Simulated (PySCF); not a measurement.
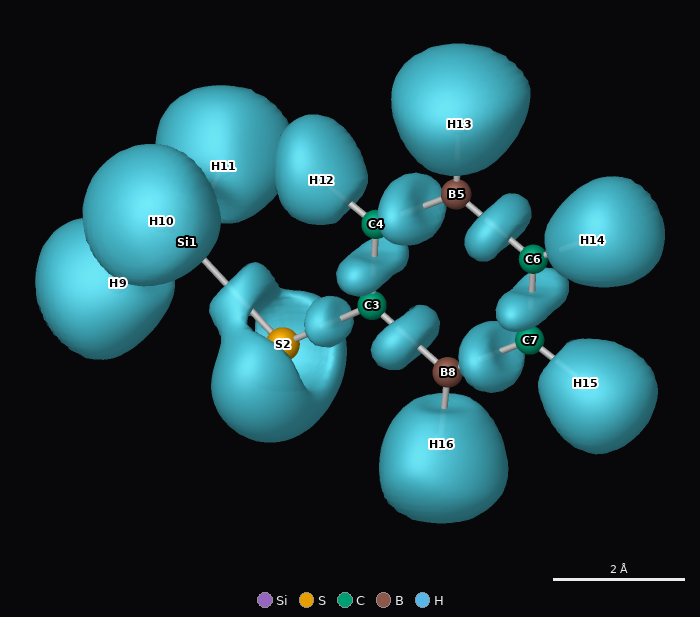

C₄H₈B₂SSi (SMILES [SiH3]SC1=CBC=CB1). Isosurface of the ELF at 0.8 (cyan), seen at a tilt. Only the valence region is drawn (cores and ρ < 0.01 e/Å³ removed).

Geometry: GFN2-xTB.

All numbers below come from PBE0/pcSseg-1, SCF density, gas phase, non-relativistic in PySCF.

Input

```
{"job": {"kind": "nmr", "xc": "PBE0", "basis": "pcSseg-1"}, "charge": 0, "multiplicity": 1}
Si     3.248673    -0.216129    -0.180421
S      1.757809     1.331885    -0.414776
C      0.184243     0.582333    -0.135043
C      0.023302    -0.732855     0.130842
B     -1.376914    -1.324803     0.348794
C     -2.605004    -0.367959     0.229800
C     -2.448764     0.943588    -0.032776
B     -1.038665     1.560139    -0.198489
H      4.473107     0.534477    -0.400894
H      3.160639    -0.747557     1.173916
H      3.040063    -1.239908    -1.196824
H      0.902437    -1.372505     0.179519
H     -1.515983    -2.464955     0.585347
H     -3.612075    -0.757086     0.355546
H     -3.331798     1.572480    -0.109891
H     -0.868668     2.707801    -0.346062
```

Command:

```sh
OMP_NUM_THREADS=1 python probes_run.py task.json out
```

### Where are the electrons localised?

The ELF exceeds this value in four regions between bonded B–C atoms (shared pairs), two regions between bonded C–C atoms (shared pairs), one region between bonded C–S atoms (shared pairs), eight regions around hydrogen nuclei and one region on S in which the atom's valence shell and bonds are merged.

Values along some short contacts:
C–C (1.35 Å): the ELF peaks at about 0.95 between the atoms; a covalent bond. C–B (1.54 Å): the ELF peaks at about 0.95 between the atoms: a covalent bond.

Cost: the PBE0/pcSseg-1 NMR shielding run behind this (16 atoms in its input) took 37 s of wall time on one thread of Arm Neoverse V2, with a peak memory of 0.89 GiB. The host was shared with other jobs.
